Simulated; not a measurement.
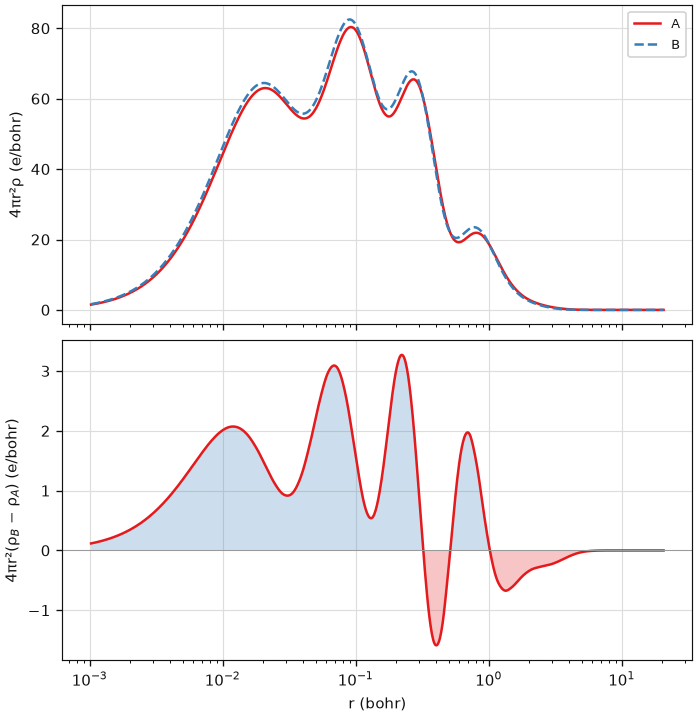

Two nuclei with the same 48 electrons, [Kr] 4d10 5s2, were computed: In⁺; Sn²⁺. Theory: scalar-relativistic Kohn-Sham, LDA (Slater exchange, Perdew-Wang correlation), spin-unpolarised, spherical densities, finite nucleus (computed with the in-house radial solver).

The plot shows both radial densities and the radial density of run B less that of run A; on the logarithmic r axis, areas aren't charges.

Q: Assign A and B and describe the change of the density.

Answer: A is In⁺; B is Sn²⁺. B holds 1.2 electrons more than A where the difference is positive (most at r = 0.22 bohr) and 1.2 electrons fewer where it is negative (most at r = 0.40 bohr), with no net change. The larger nuclear charge draws every shell in.

Timing: of two timed runs behind this, the shorter took 2 s of wall time and the longer 2.9 s, on one thread (processor not recorded).
